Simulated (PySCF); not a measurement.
Run report: C₃H₇FSi, geometry relaxation

C₃H₇FSi, computed with PBE0-D3(BJ)/def2-SVP geometry optimisation, gas phase (PySCF 2.14.0).

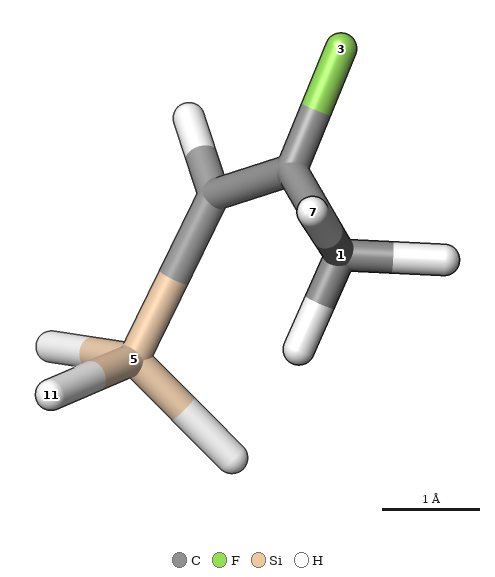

Figure 1. The structure as given in the input (stick view, seen at a tilt; atoms are numbered from 1 in the order of the input). Bond lengths as drawn: C–C 1.29 to 1.51 Å, C–F 1.35 Å, C–H 1.07 to 1.08 Å, C–Si 1.91 Å and H–Si 1.45 to 1.48 Å.

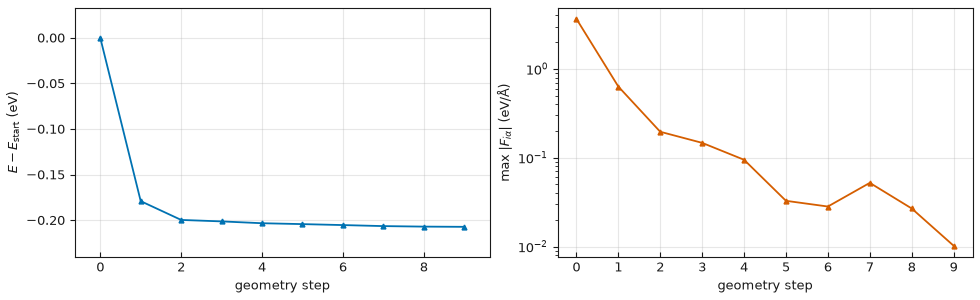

Figure 2. Progress of the relaxation, step by step (steps are counted from 0).

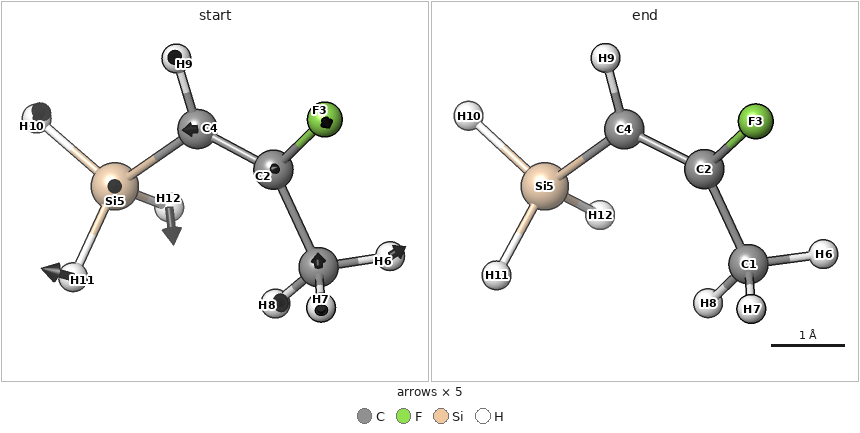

Figure 3. Before (left) and after (right) the relaxation, at one scale (ball-and-stick view, seen at a tilt). The black arrows give the displacements, magnified 5 times. H12 moves most after the best rigid fit: 0.11 Å. By element the largest moves are H 0.11 Å, C 0.05 Å, Si 0.04 Å, F 0.04 Å. Distances before and after: C4–Si5 1.912 → 1.863 Å, Si5–H12 1.450 → 1.497 Å, C2–C4 1.291 → 1.337 Å, C1–H6 1.068 → 1.101 Å. Among the angles that change: C2–C1–H8 108.2° → 111.9°, C2–C4–H9 119.3° → 115.7°, Si5–C4–H9 116.0° → 119.2°. After 9 geometry steps the energy has fallen by 0.207 eV. Largest force component: 3.7 eV/Å at the start, 0.01 eV/Å at the end. (Atoms are counted from 1 in the order of the input.)

The input and output of the run follow.

Input:
```
{"job": {"xc": "PBE0", "basis": "def2-SVP", "d3": "d3bj", "grid": 1, "shake": 0.01, "kind": "geom"}, "charge": 0, "multiplicity": 1}
C      1.366400    -0.918900     0.416830
C      0.999460     0.505320     0.057340
F      2.086890     1.311250     0.067260
C     -0.136420     1.035950    -0.251780
Si    -1.794100     0.086240    -0.334020
H      2.075150    -1.277800    -0.296440
H      1.806080    -0.925840     1.405130
H      0.474280    -1.511360     0.391600
H     -0.186510     2.096860    -0.454020
H     -2.837770     1.043630    -0.688540
H     -2.108230    -0.496850     0.993530
H     -1.705530    -0.976780    -1.315910
```

The first line tells a small driver script what to run in PySCF; the rest is the geometry in Å.

Run as:
```bash
OMP_NUM_THREADS=1 python <driver script> task.json out
```

Output:
```
step   0  E = -507.22368734  max force = 0.071254
step   1  E = -507.23027053  max force = 0.012317
step   2  E = -507.23102764  max force = 0.003811
step   3  E = -507.23108706  max force = 0.002858
step   4  E = -507.23116060  max force = 0.001843
step   5  E = -507.23119642  max force = 0.000636
step   6  E = -507.23123513  max force = 0.000549
step   7  E = -507.23127633  max force = 0.001014
step   8  E = -507.23129707  max force = 0.000520
step   9  E = -507.23130584  max force = 0.000198
optimisation converged
```

Trajectory as extended XYZ (Å, eV, eV/Å), 10 frames, from step=0 to step=9:
```
12
Properties=species:S:1:pos:R:3:forces:R:3 step=0 energy=-13802.25956
C     1.3664   -0.9189    0.4168   -0.7470   2.0226  -0.1447
C     0.9995    0.5053    0.0573    3.0919  -1.0561   0.6890
F     2.0869    1.3113    0.0673    0.0730  -0.3263   0.1286
C    -0.1364    1.0359   -0.2518   -3.6640   0.0187  -0.5324
Si   -1.7941    0.0862   -0.3340    1.2604   0.7838   0.6696
H     2.0751   -1.2778   -0.2964    0.8207  -0.5153  -0.7074
H     1.8061   -0.9258    1.4051    0.2765  -0.1309   0.5683
H     0.4743   -1.5114    0.3916   -0.6601  -0.7597   0.0750
H    -0.1865    2.0969   -0.4540    0.2114   0.4658  -0.1196
H    -2.8378    1.0436   -0.6885   -0.4831   0.3488  -0.2067
H    -2.1082   -0.4969    0.9935   -0.1133  -0.1675   0.1760
H    -1.7055   -0.9768   -1.3159   -0.0664  -0.6841  -0.5957
12
Properties=species:S:1:pos:R:3:forces:R:3 step=1 energy=-13802.43869
C     1.3132   -0.9431    0.3824    0.1937  -0.1501  -0.0337
C     1.0061    0.5036    0.2612   -0.6334  -0.0252   0.0649
F     2.0620    1.2549    0.5765    0.0877   0.1363  -0.1001
C    -0.1698    1.0721   -0.0574    0.4356  -0.0484  -0.2808
Si   -1.7170    0.1348   -0.5265   -0.0922  -0.0066   0.2461
H     2.0318   -1.2655   -0.3979   -0.1354   0.0844   0.1537
H     1.7926   -1.1161    1.3598   -0.0117  -0.0750  -0.0417
H     0.4113   -1.5688    0.3148    0.0600   0.0619  -0.0352
H    -0.1743    2.1702   -0.0957   -0.0413  -0.1039   0.0642
H    -2.7520    1.1080   -0.9856    0.0258   0.0140  -0.0152
H    -2.2554   -0.5895    0.6716   -0.0318   0.0001  -0.0292
H    -1.5439   -0.9070   -1.5922    0.1430   0.1125   0.0070
12
Properties=species:S:1:pos:R:3:forces:R:3 step=2 energy=-13802.45929
C     1.3146   -0.9506    0.3908    0.0690   0.0387   0.0405
C     0.9950    0.4965    0.2659   -0.1960  -0.0513  -0.0469
F     2.0556    1.2645    0.5306    0.0976   0.0020   0.0155
C    -0.1712    1.0651   -0.0634    0.1136  -0.0058  -0.0783
Si   -1.7240    0.1418   -0.5099   -0.0956  -0.0375   0.1099
H     2.0285   -1.2604   -0.3904   -0.0075   0.0299   0.0121
H     1.7975   -1.1374    1.3630   -0.0169  -0.0135  -0.0045
H     0.4168   -1.5774    0.3160   -0.0047   0.0115  -0.0211
H    -0.1760    2.1603   -0.0970    0.0069  -0.0057   0.0089
H    -2.7470    1.1205   -0.9834    0.0036   0.0031   0.0002
H    -2.2795   -0.5927    0.6732   -0.0161   0.0084  -0.0200
H    -1.5058   -0.8766   -1.5847    0.0462   0.0203  -0.0162
12
Properties=species:S:1:pos:R:3:forces:R:3 step=3 energy=-13802.46091
C     1.3231   -0.9535    0.3909   -0.1398  -0.0444   0.0116
C     0.9876    0.4879    0.2617    0.1429  -0.1153   0.0316
F     2.0614    1.2410    0.5280   -0.0150   0.1470  -0.0284
C    -0.1714    1.0613   -0.0760    0.0102   0.0264   0.0205
Si   -1.7396    0.1493   -0.4961   -0.0019  -0.0230  -0.0091
H     2.0539   -1.2444   -0.3792    0.0299   0.0045  -0.0251
H     1.7891   -1.1451    1.3699   -0.0186   0.0191   0.0073
H     0.4339   -1.5880    0.2911   -0.0070  -0.0385  -0.0173
H    -0.1681    2.1556   -0.1120    0.0073   0.0233   0.0078
H    -2.7527    1.1334   -0.9788   -0.0017   0.0019   0.0086
H    -2.3062   -0.5797    0.6836    0.0072   0.0134   0.0003
H    -1.5065   -0.8642   -1.5722   -0.0134  -0.0144  -0.0078
12
Properties=species:S:1:pos:R:3:forces:R:3 step=4 energy=-13802.46291
C     1.3120   -0.9566    0.3857    0.0052   0.0157   0.0211
C     0.9944    0.4885    0.2592    0.0446   0.0381   0.0131
F     2.0621    1.2526    0.5264    0.0053  -0.0562  -0.0253
C    -0.1618    1.0648   -0.0811   -0.0948   0.0066   0.0172
Si   -1.7332    0.1480   -0.4874    0.0335   0.0205  -0.0490
H     2.0527   -1.2464   -0.3757    0.0288  -0.0182  -0.0070
H     1.7604   -1.1577    1.3708   -0.0054  -0.0037   0.0127
H     0.4193   -1.5838    0.2665    0.0035  -0.0006  -0.0118
H    -0.1569    2.1595   -0.1182    0.0015   0.0063   0.0082
H    -2.7494    1.1289   -0.9699   -0.0069  -0.0001   0.0060
H    -2.2952   -0.5761    0.6965    0.0109   0.0050   0.0115
H    -1.4997   -0.8681   -1.5620   -0.0262  -0.0134   0.0035
12
Properties=species:S:1:pos:R:3:forces:R:3 step=5 energy=-13802.46389
C     1.3147   -0.9588    0.3872    0.0118   0.0119  -0.0009
C     0.9962    0.4863    0.2568   -0.0010   0.0105  -0.0214
F     2.0660    1.2487    0.5184   -0.0040  -0.0327  -0.0093
C    -0.1618    1.0628   -0.0816   -0.0207   0.0037   0.0200
Si   -1.7355    0.1519   -0.4912    0.0160   0.0041  -0.0063
H     2.0613   -1.2508   -0.3689    0.0079  -0.0013   0.0125
H     1.7573   -1.1563    1.3758   -0.0077  -0.0048   0.0068
H     0.4240   -1.5882    0.2642    0.0012   0.0061  -0.0090
H    -0.1558    2.1578   -0.1144    0.0021  -0.0004  -0.0063
H    -2.7525    1.1373   -0.9631    0.0007   0.0020   0.0020
H    -2.2916   -0.5718    0.6959    0.0004  -0.0008   0.0067
H    -1.5179   -0.8653   -1.5683   -0.0065   0.0016   0.0051
12
Properties=species:S:1:pos:R:3:forces:R:3 step=6 energy=-13802.46494
C     1.3113   -0.9638    0.3835   -0.0007  -0.0028  -0.0153
C     0.9985    0.4822    0.2490    0.0030   0.0070  -0.0282
F     2.0745    1.2361    0.5084   -0.0061   0.0032  -0.0057
C    -0.1572    1.0656   -0.0875    0.0276  -0.0136   0.0245
Si   -1.7351    0.1591   -0.4862   -0.0146   0.0022   0.0135
H     2.0767   -1.2558   -0.3544   -0.0073   0.0106   0.0202
H     1.7292   -1.1643    1.3824   -0.0096  -0.0032   0.0029
H     0.4230   -1.5915    0.2369    0.0004   0.0015  -0.0034
H    -0.1467    2.1608   -0.1195    0.0052  -0.0098  -0.0103
H    -2.7544    1.1471   -0.9478    0.0018   0.0018  -0.0022
H    -2.2805   -0.5599    0.7090   -0.0044  -0.0038   0.0004
H    -1.5350   -0.8620   -1.5631    0.0047   0.0069   0.0037
12
Properties=species:S:1:pos:R:3:forces:R:3 step=7 energy=-13802.46606
C     1.3109   -0.9778    0.3762    0.0003  -0.0166  -0.0205
C     1.0079    0.4688    0.2306   -0.0106  -0.0148  -0.0296
F     2.0917    1.2143    0.4810   -0.0146   0.0212  -0.0050
C    -0.1452    1.0605   -0.1011    0.0521   0.0043   0.0329
Si   -1.7443    0.1792   -0.4710   -0.0077  -0.0127   0.0292
H     2.1184   -1.2654   -0.3169   -0.0167   0.0113   0.0169
H     1.6705   -1.1838    1.3969   -0.0062  -0.0033  -0.0010
H     0.4329   -1.6046    0.1752   -0.0067   0.0027   0.0039
H    -0.1205    2.1553   -0.1346   -0.0038   0.0035  -0.0176
H    -2.7576    1.1824   -0.9128    0.0092   0.0033  -0.0043
H    -2.2764   -0.5286    0.7370   -0.0065  -0.0037  -0.0056
H    -1.5838   -0.8467   -1.5496    0.0111   0.0048   0.0006
12
Properties=species:S:1:pos:R:3:forces:R:3 step=8 energy=-13802.46663
C     1.3012   -0.9825    0.3710    0.0001  -0.0114  -0.0093
C     1.0115    0.4664    0.2227    0.0099   0.0092  -0.0194
F     2.1024    1.2038    0.4657   -0.0075   0.0120  -0.0007
C    -0.1382    1.0668   -0.1035    0.0215  -0.0124   0.0268
Si   -1.7397    0.1847   -0.4603   -0.0160   0.0045   0.0127
H     2.1187   -1.2740   -0.3078   -0.0104   0.0043   0.0057
H     1.6405   -1.1945    1.3976   -0.0040  -0.0003  -0.0017
H     0.4217   -1.6016    0.1530   -0.0022  -0.0021   0.0054
H    -0.1094    2.1614   -0.1411    0.0022  -0.0062  -0.0134
H    -2.7546    1.1874   -0.8994    0.0025   0.0017  -0.0038
H    -2.2661   -0.5217    0.7510   -0.0036  -0.0015  -0.0031
H    -1.5835   -0.8426   -1.5382    0.0075   0.0022   0.0008
12
Properties=species:S:1:pos:R:3:forces:R:3 step=9 energy=-13802.46687
C     1.2990   -0.9858    0.3691    0.0005   0.0005   0.0024
C     1.0143    0.4641    0.2193    0.0032   0.0015  -0.0050
F     2.1072    1.2003    0.4565    0.0019  -0.0018  -0.0020
C    -0.1354    1.0665   -0.1015   -0.0016  -0.0016   0.0102
Si   -1.7405    0.1891   -0.4544   -0.0040   0.0023  -0.0016
H     2.1169   -1.2799   -0.3074   -0.0011  -0.0022  -0.0027
H     1.6346   -1.1990    1.3966    0.0003   0.0011  -0.0003
H     0.4176   -1.6017    0.1496   -0.0008  -0.0008   0.0025
H    -0.1034    2.1607   -0.1447    0.0014  -0.0011  -0.0037
H    -2.7515    1.1944   -0.8962    0.0005   0.0010  -0.0006
H    -2.2703   -0.5164    0.7559   -0.0006   0.0026   0.0001
H    -1.5841   -0.8386   -1.5319    0.0004  -0.0014   0.0010
```

Key numbers:

```csv
quantity,value
outcome,converged
total energy,−507.231306 hartree
dipole moment,1.10 D
point group,C1
hardware,"1 CPU thread, shared host"
wall time,38 s
peak memory,0.46 GiB
```

Hardware used: one thread of Intel Xeon Platinum 8488C. The machine was shared with other jobs.
